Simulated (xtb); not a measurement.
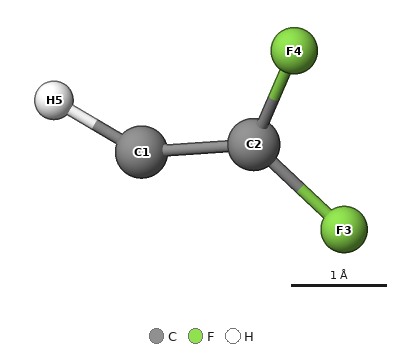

**Figure 1.** The input geometry (ball-and-stick view, seen at a tilt; atoms are numbered from 1 in the order of the input). Bond lengths as drawn: C–C 1.30 Å, C–F 1.31 to 1.32 Å and C–H 1.07 Å.

**Run report: C₂HF₂, geometry relaxation (part 1 of 3)**

The run: geometry relaxation of C₂HF₂, multiplicity 2. Method and program: GFN2-xTB (xtb 6.7.1).

The geometry comes from this level: PBE0-D4/def2-TZVP.

Input file (start.xyz):
```
5

C     -0.028200     0.912700    -0.014900
C      0.163600    -0.366100     0.124600
F      1.043800    -0.911700     0.932500
F     -0.492600    -1.313200    -0.520300
H     -0.636600     1.604500    -0.563400
```

File .CHRG:
```
0
```

File .UHF:
```
1
```

Machine: 1 thread of Intel Xeon @ 2.50GHz (Skylake/Cascade Lake), 189 GiB of memory available, shared host.

Command:
```bash
xtb start.xyz --gfn 2 -o vtight | tee start.out
```

Output:
```
* xtb version 6.7.1
   ID    Z sym.   atoms
    1    6 C      1, 2
    2    9 F      3, 4
    3    1 H      5

           -------------------------------------------------
          |                Calculation Setup                |
           -------------------------------------------------

          program call               : xtb start.xyz --gfn 2 -o vtight
          coordinate file            : start.xyz
          omp threads                :                     1

           -------------------------------------------------
          |                 G F N 2 - x T B                 |
           -------------------------------------------------

      * Hamiltonian:
        H0-scaling (s, p, d)           1.850000    2.230000    2.230000
        zeta-weighting                 0.500000
      * Dispersion:
        s8                             2.700000
        a1                             0.520000
        a2                             5.000000
        s9                             5.000000
      * Repulsion:
        kExp                           1.500000    1.000000
        rExp                           1.000000
      * Coulomb:
        alpha                          2.000000
        third order                    shell-resolved
        anisotropic                    true
        a3                             3.000000
        a5                             4.000000
        cn-shift                       1.200000
        cn-exp                         4.000000
        max-rad                        5.000000

          ...................................................
          :                      SETUP                      :
          :.................................................:
          :  # basis functions                  17          :
          :  # atomic orbitals                  17          :
          :  # shells                            9          :
          :  # electrons                        23          :
          :  max. iterations                   250          :
          :  Hamiltonian                  GFN2-xTB          :
          :  restarted?                      false          :
          :  GBSA solvation                  false          :
          :  PC potential                    false          :
          :  electronic temp.          300.0000000     K    :
          :  accuracy                    1.0000000          :
          :  -> integral cutoff          0.2500000E+02      :
          :  -> integral neglect         0.1000000E-07      :
          :  -> SCF convergence          0.1000000E-05 Eh   :
          :  -> wf. convergence          0.1000000E-03 e    :
          :  Broyden damping             0.4000000          :
          :  net charge                          0          :
          :  unpaired electrons                  1          :
          ...................................................

 iter      E             dE          RMSdq      gap      omega  full diag
   1    -14.1755694 -0.141756E+02  0.619E+00    5.13       0.0  T
   2    -14.1948320 -0.192626E-01  0.433E+00    4.04       1.0  T
   3    -14.2079375 -0.131056E-01  0.234E+00    4.72       1.0  T
   4    -14.2156285 -0.769092E-02  0.386E-01    4.38       1.0  T
   5    -14.2157745 -0.146083E-03  0.110E-01    4.41       1.0  T
   6    -14.2157769 -0.234024E-05  0.265E-02    4.41       1.7  T
   7    -14.2157774 -0.548571E-06  0.753E-03    4.42       5.9  T
   8    -14.2157776 -0.205697E-06  0.250E-03    4.42      17.9  T
   9    -14.2157777 -0.190884E-07  0.499E-04    4.42      89.7  T
  10    -14.2157777 -0.434488E-09  0.213E-04    4.42     210.1  T

   *** convergence criteria satisfied after 10 iterations ***

         #    Occupation            Energy/Eh            Energy/eV
      -------------------------------------------------------------
         1        2.0000           -0.8717075             -23.7204
       ...           ...                  ...                  ...
         6        2.0000           -0.5972143             -16.2510
         7        2.0000           -0.5629000             -15.3173
         8        2.0000           -0.5406728             -14.7125
         9        2.0000           -0.5318714             -14.4730
        10        2.0000           -0.5203486             -14.1594
        11        2.0000           -0.4487685             -12.2116
        12        1.0000           -0.4042299             -10.9997 (HOMO)
        13                         -0.2419482              -6.5837 (LUMO)
        14                          0.0320501               0.8721
        15                          0.1359938               3.7006
        16                          0.2820962               7.6762
        17                          0.6926984              18.8493
      -------------------------------------------------------------
                  HL-Gap            0.1622817 Eh            4.4159 eV
             Fermi-level           -0.3747941 Eh          -10.1987 eV

 SCC (total)                   0 d,  0 h,  0 min,  0.006 sec
 SCC setup                      ...        0 min,  0.000 sec (  2.350%)
 Dispersion                     ...        0 min,  0.000 sec (  0.673%)
 classical contributions        ...        0 min,  0.000 sec (  0.338%)
 integral evaluation            ...        0 min,  0.001 sec ( 13.571%)
 iterations                     ...        0 min,  0.003 sec ( 54.851%)
 molecular gradient             ...        0 min,  0.001 sec ( 24.190%)
 printout                       ...        0 min,  0.000 sec (  3.674%)

         :::::::::::::::::::::::::::::::::::::::::::::::::::::
         ::                     SUMMARY                     ::
         :::::::::::::::::::::::::::::::::::::::::::::::::::::
         :: total energy             -14.111166313987 Eh    ::
         :: gradient norm              0.035401936199 Eh/a0 ::
         :: HOMO-LUMO gap              4.415909736820 eV    ::
         ::.................................................::
         :: SCC energy               -14.215777612203 Eh    ::
         :: -> isotropic ES            0.020490917893 Eh    ::
         :: -> anisotropic ES          0.001109366488 Eh    ::
         :: -> anisotropic XC         -0.005534451845 Eh    ::
         :: -> dispersion             -0.001495094340 Eh    ::
         :: repulsion energy           0.104611298216 Eh    ::
         :: add. restraining           0.000000000000 Eh    ::
         :: total charge               0.000000000000 e     ::
         :::::::::::::::::::::::::::::::::::::::::::::::::::::

      -----------------------------------------------------------
     |                   =====================                   |
     |                        A N C O P T                        |
     |                   =====================                   |
     |               Approximate Normal Coordinate               |
     |                Rational Function Optimizer                |
      -----------------------------------------------------------
      -----------------------------------------------------------
     |                   =====================                   |
     |                        A N C O P T                        |
     |                   =====================                   |
     |               Approximate Normal Coordinate               |
     |                Rational Function Optimizer                |
      -----------------------------------------------------------

          ...................................................
          :                      SETUP                      :
          :.................................................:
          :   optimization level         verytight          :
          :   max. optcycles                   200          :
          :   ANC micro-cycles                  20          :
          :   degrees of freedom                 9          :
          :.................................................:
          :   RF solver                   davidson          :
          :   write xtbopt.log                true          :
          :   linear?                        false          :
          :   energy convergence         0.1000000E-06 Eh   :
          :   grad. convergence          0.2000000E-03 Eh/α :
          :   maxmium RF displ.          1.0000000          :
          :   Hlow (freq-cutoff)         0.1000000E-01      :
          :   Hmax (freq-cutoff)         5.0000000          :
          :   S6 in model hess.         20.0000000          :
          ...................................................

generating ANC from exact Hessian ...
Using Lindh-Hessian (1995)
 Shifting diagonal of input Hessian by    0.0000000000000000
 Lowest  eigenvalues of input Hessian
    0.000000    0.000000    0.000000    0.000000    0.000000    0.000000
    0.036987    0.098129    0.164101    0.251833    0.407714    0.668545
    1.105604    1.972626    2.237122
 Highest eigenvalues
    0.251833    0.407714    0.668545    1.105604    1.972626    2.237122

........................................................................
.............................. CYCLE    1 ..............................
........................................................................

 iter      E             dE          RMSdq      gap      omega  full diag
   1    -14.2157777 -0.142158E+02  0.345E-05    4.42       0.0  T
   2    -14.2157777 -0.877520E-12  0.204E-05    4.42    2188.1  T
   3    -14.2157777 -0.255973E-11  0.879E-06    4.42    5090.3  T
     SCC iter.                  ...        0 min,  0.001 sec
     gradient                   ...        0 min,  0.001 sec
 * total energy  :   -14.1111663 Eh     change       -0.1930633E-09 Eh
   gradient norm :     0.0353968 Eh/α   predicted     0.0000000E+00 (-100.00%)
   displ. norm   :     0.0270541 α      lambda       -0.8324410E-03
   maximum displ.:     0.0202108 α      in ANC's #7, #4, #9, ...

........................................................................
.............................. CYCLE    2 ..............................
........................................................................

 iter      E             dE          RMSdq      gap      omega  full diag
   1    -14.2182442 -0.142182E+02  0.124E-01    4.43       0.0  T
   2    -14.2182725 -0.282888E-04  0.130E-01    4.48       1.0  T
   3    -14.2183253 -0.527792E-04  0.452E-02    4.46       1.0  T
   4    -14.2183258 -0.463182E-06  0.157E-02    4.46       2.8  T
   5    -14.2183260 -0.272611E-06  0.303E-03    4.45      14.8  T
   6    -14.2183260 -0.456953E-08  0.523E-04    4.45      85.5  T
   7    -14.2183260 -0.926175E-10  0.152E-04    4.45     294.5  T
     SCC iter.                  ...        0 min,  0.002 sec
     gradient                   ...        0 min,  0.001 sec
 * total energy  :   -14.1117548 Eh     change       -0.5885321E-03 Eh
   gradient norm :     0.0166388 Eh/α   predicted    -0.4165249E-03 ( -29.23%)
   displ. norm   :     0.0257285 α      lambda       -0.3263400E-03
   maximum displ.:     0.0161476 α      in ANC's #2, #7, #9, ...

........................................................................
.............................. CYCLE    3 ..............................
........................................................................

 iter      E             dE          RMSdq      gap      omega  full diag
   1    -14.2190154 -0.142190E+02  0.127E-01    4.45       0.0  T
   2    -14.2190384 -0.230699E-04  0.117E-01    4.49       1.0  T
   3    -14.2190812 -0.427565E-04  0.415E-02    4.47       1.1  T
   4    -14.2190813 -0.689413E-07  0.118E-02    4.47       3.8  T
   5    -14.2190814 -0.118180E-06  0.259E-03    4.47      17.3  T
   6    -14.2190814 -0.300668E-08  0.502E-04    4.47      89.1  T
   7    -14.2190814 -0.105082E-09  0.131E-04    4.47     342.3  T
     SCC iter.                  ...        0 min,  0.002 sec
     gradient                   ...        0 min,  0.001 sec
 * total energy  :   -14.1119453 Eh     change       -0.1904734E-03 Eh
   gradient norm :     0.0049505 Eh/α   predicted    -0.1632767E-03 ( -14.28%)
   displ. norm   :     0.0161129 α      lambda       -0.4315448E-04
   maximum displ.:     0.0136128 α      in ANC's #2, #4, #8, ...

........................................................................
.............................. CYCLE    4 ..............................
........................................................................

 iter      E             dE          RMSdq      gap      omega  full diag
   1    -14.2189706 -0.142190E+02  0.528E-02    4.46       0.0  T
   2    -14.2189721 -0.158050E-05  0.354E-02    4.47       1.3  T
   3    -14.2189737 -0.154073E-05  0.205E-02    4.47       2.2  T
   4    -14.2189743 -0.591942E-06  0.344E-03    4.47      13.0  T
   5    -14.2189743 -0.814843E-08  0.750E-04    4.47      59.7  T
   6    -14.2189743 -0.289457E-09  0.224E-04    4.47     199.4  T
     SCC iter.                  ...        0 min,  0.001 sec
     gradient                   ...        0 min,  0.001 sec
 * total energy  :   -14.1119772 Eh     change       -0.3185408E-04 Eh
   gradient norm :     0.0032505 Eh/α   predicted    -0.2158347E-04 ( -32.24%)
   displ. norm   :     0.0225714 α      lambda       -0.3577287E-04
   maximum displ.:     0.0198271 α      in ANC's #2, #4, #8, ...

........................................................................
.............................. CYCLE    5 ..............................
........................................................................

 iter      E             dE          RMSdq      gap      omega  full diag
   1    -14.2190035 -0.142190E+02  0.639E-02    4.46       0.0  T
   2    -14.2190044 -0.884436E-06  0.370E-02    4.46       1.2  T
   3    -14.2190036  0.831182E-06  0.170E-02    4.46       2.6  T
   4    -14.2190046 -0.104981E-05  0.391E-03    4.46      11.4  T
   5    -14.2190047 -0.274990E-07  0.593E-04    4.46      75.4  T
   6    -14.2190047 -0.104878E-09  0.249E-04    4.46     179.3  T
     SCC iter.                  ...        0 min,  0.001 sec
     gradient                   ...        0 min,  0.001 sec
 * total energy  :   -14.1120002 Eh     change       -0.2301370E-04 Eh
   gradient norm :     0.0024404 Eh/α   predicted    -0.1789715E-04 ( -22.23%)
   displ. norm   :     0.0137472 α      lambda       -0.1230649E-04
   maximum displ.:     0.0120372 α      in ANC's #2, #6, #1, ...

........................................................................
.............................. CYCLE    6 ..............................
........................................................................

 iter      E             dE          RMSdq      gap      omega  full diag
   1    -14.2192240 -0.142192E+02  0.377E-02    4.46       0.0  T
   2    -14.2192243 -0.259319E-06  0.232E-02    4.45       1.9  T
   3    -14.2192239  0.367097E-06  0.152E-02    4.46       2.9  T
   4    -14.2192246 -0.692074E-06  0.151E-03    4.46      29.6  T
   5    -14.2192246 -0.230025E-08  0.305E-04    4.46     146.4  T
   6    -14.2192246 -0.241638E-10  0.125E-04    4.46     358.6  T
     SCC iter.                  ...        0 min,  0.001 sec
     gradient                   ...        0 min,  0.001 sec
 * total energy  :   -14.1120084 Eh     change       -0.8240302E-05 Eh
   gradient norm :     0.0017586 Eh/α   predicted    -0.6153940E-05 ( -25.32%)
   displ. norm   :     0.0208627 α      lambda       -0.8807032E-05
   maximum displ.:     0.0164034 α      in ANC's #2, #1, #6, ...

........................................................................
.............................. CYCLE    7 ..............................
........................................................................

 iter      E             dE          RMSdq      gap      omega  full diag
   1    -14.2196556 -0.142197E+02  0.537E-02    4.45       0.0  T
   2    -14.2196563 -0.710250E-06  0.354E-02    4.44       1.3  T
   3    -14.2196568 -0.530437E-06  0.224E-02    4.45       2.0  T
   4    -14.2196578 -0.930949E-06  0.126E-03    4.45      35.6  T
   5    -14.2196578 -0.685795E-09  0.596E-04    4.45      75.1  T
   6    -14.2196578 -0.150257E-09  0.169E-04    4.45     264.4  T
     SCC iter.                  ...        0 min,  0.001 sec
     gradient                   ...        0 min,  0.002 sec
 * total energy  :   -14.1120099 Eh     change       -0.1436322E-05 Eh
   gradient norm :     0.0018057 Eh/α   predicted    -0.4403965E-05 ( 206.61%)
   displ. norm   :     0.0116670 α      lambda       -0.7510223E-05
   maximum displ.:     0.0111083 α      in ANC's #1, #4, #5, ...

........................................................................
.............................. CYCLE    8 ..............................
........................................................................
```

The xtb run behind this (5 atoms in its input) took 0.14 s of wall time on one thread of Intel Xeon at 2.5 GHz (Skylake/Cascade Lake). The machine was shared with other jobs.
